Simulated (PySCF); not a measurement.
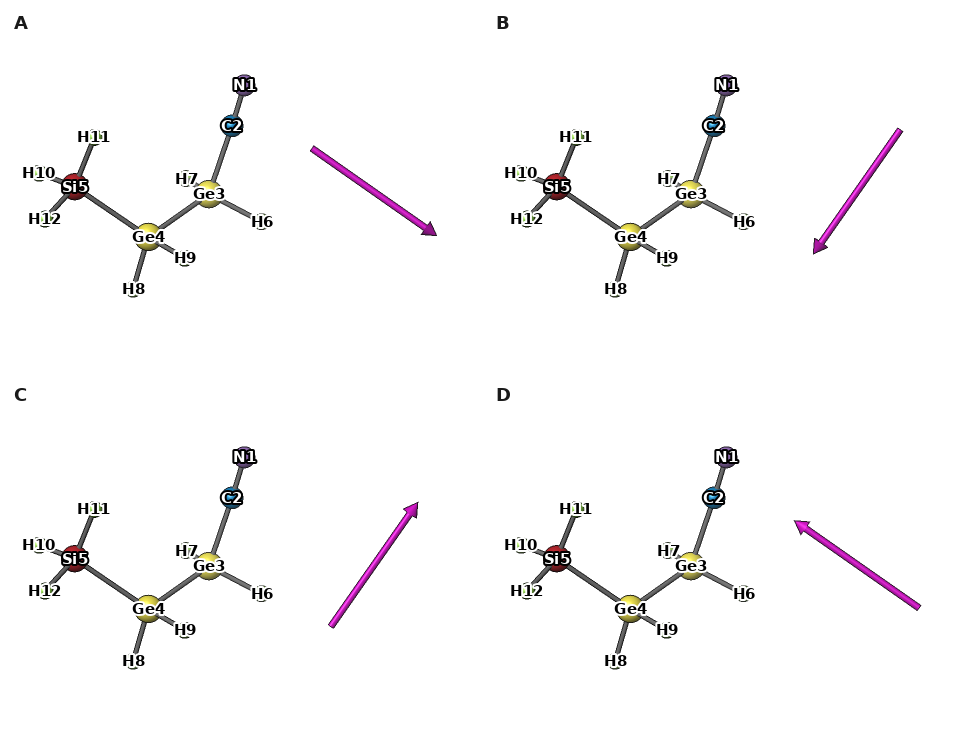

The same molecule four times, each with an arrow. The geometry was computed by an optimisation with GFN2-xTB. No frequency run is at hand to confirm it as a minimum. Method: CAM-B3LYP/def2-SVPD, gas phase (PySCF 2.14.0).

> Which arrow points along the dipole moment, from the negative to the positive end?

B. The dipole moment is 4.35 D; it points from the side of N1 to the side of H8 (the outermost atoms at the two ends).

The geometry is semi-empirical. Around Ge, Si such bond lengths and angles can be off by a tenth of an ångström or more and by several degrees, and values that hang on the shape move with them.

The TDDFT CAM-B3LYP/def2-SVPD run behind this (12 atoms in its input) needed 42 s (wall time) on one thread (processor not recorded).
